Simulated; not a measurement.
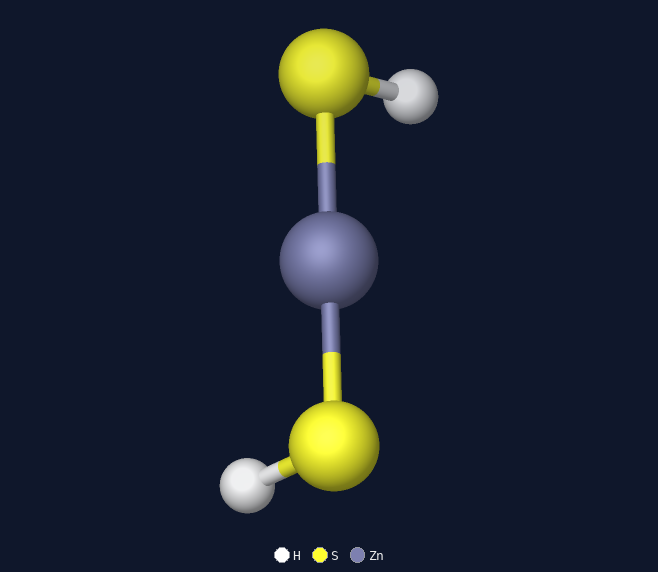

Ball-and-stick drawing of a structure. Every bond is drawn as one stick, whatever its order.

The computed structure is the end point of a PBE0-D4/def2-TZVP optimisation.

Description:

The molecule is H₂S₂Zn. Coordination: 2 S bent; 1 Zn linear.

More results for the same structure follow; atom numbers are the same in all pictures, views and colours differ.

Vibrations

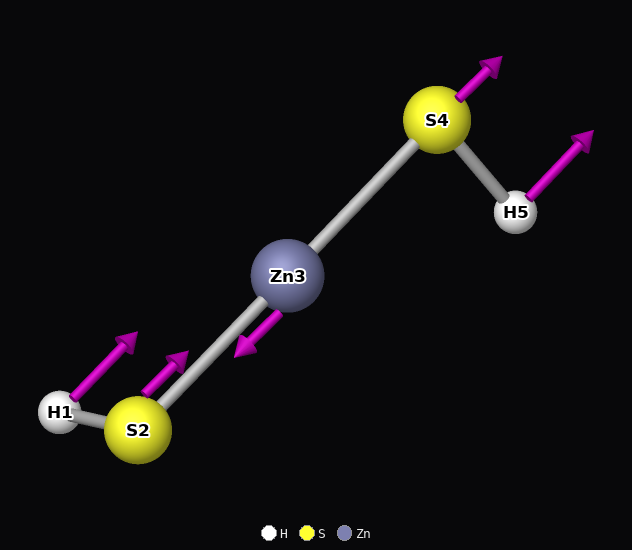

The arrows show one normal mode. Harmonic vibrations computed with RKS PBE0-D4/def2-TZVP at a stationary point of the same level.

Describe the motion.

Mostly out-of-phase stretching of 2 Zn–S bonds.

At what wavenumber does it lie?

469 cm⁻¹; it is mode 5 of 9 counted from the lowest.

Dipole moment

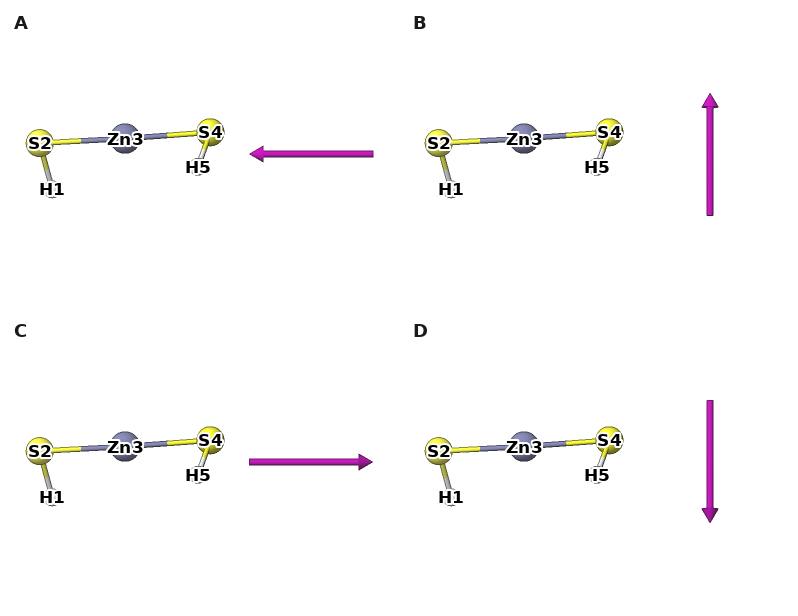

The same molecule four times, each with an arrow. Level of theory: RKS PBE0-D4/def2-TZVP.

Which arrow points along the dipole moment, from the negative to the positive end?

D. The dipole moment is 1.04 D; it points from the side of S2, Zn3, S4 to the side of H1, H5 (the outermost atoms at the two ends).

Thermal motion

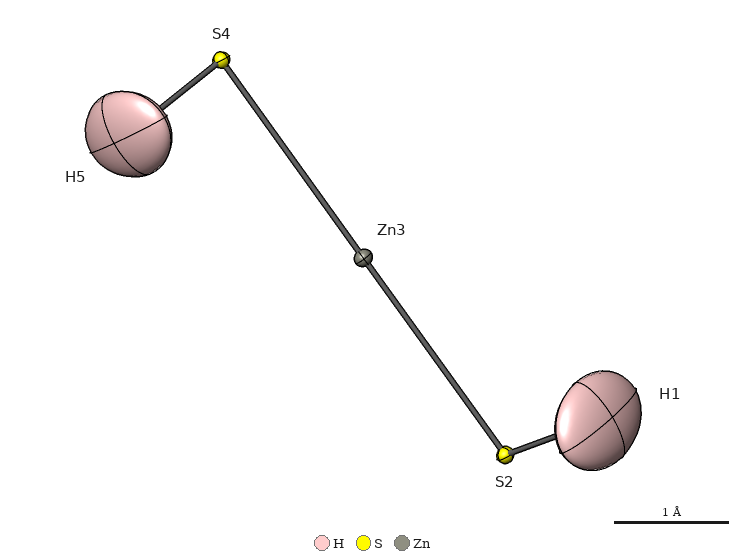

Displacement ellipsoids at the 50 % level, enlarged 1.5 times, from the internal vibrations of the free molecule (harmonic, no overall translation or rotation; no half-axis is drawn under 0.075 Å). Vibrations computed with RKS PBE0-D4/def2-TZVP. Temperature: 0 K (zero-point motion alone).

Which atom has the largest mean-square displacement?

H1, H5, with U_eq = 0.0300 Å².

Does H5 move more along its bond or across it?

Across it: the root-mean-square amplitude is 0.085 Å along the bond and up to 0.232 Å across, since bending and torsion are softer than stretching.

List U_eq and the three principal root-mean-square amplitudes for each kind of atom.

```csv
atom,U_eq (Å²),rms amplitudes (Å)
"H1, H5",0.0299,"0.084, 0.171, 0.231"
"S2, S4",0.0012,"0.032, 0.035, 0.037"
Zn3,0.00095,"0.017, 0.036, 0.036"
```

Wall-clock times with 5 atoms in the input: PBE0-D4/def2-TZVP relaxation, 12 s; PBE0-D4/def2-TZVP vibrational analysis, 31 s. They ran on 4 threads of AMD EPYC 7R13. Launch command: `dft run in.yaml --threads 4 --pin off --events-out ev --progress --plain --max-ram 66560MiB --backend cpu`. This isn't a like-for-like benchmark. The hosts were shared, and the program was a development build.
